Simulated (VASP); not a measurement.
# SiGe₇: zone-centre modes as displacements

SiGe₇, cubic, space group P4̄3m (No. 215); a = 5.589 Å. Drawn is one of the zone-centre modes. The arrows give direction and relative size of each atom's displacement. Modes computed with LDA in VASP (4 × 4 × 4 k-points), at the computed lattice constants.

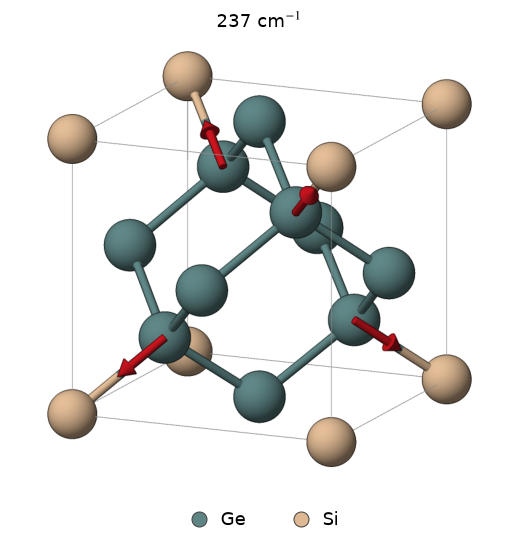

The mode at 237 cm⁻¹: only Ge atoms move.

This is a hypothetical crystal: its structure was drawn up for calculations, not measured.

Measured cost: 2.2 min on 16 MPI ranks of Intel Xeon Platinum 8259CL at 2.50GHz (Skylake/Cascade Lake), shared host (VASP, finite displacements, LDA, SiGe7, 8 atoms, k-mesh 4×4×4, cutoff 500 eV).
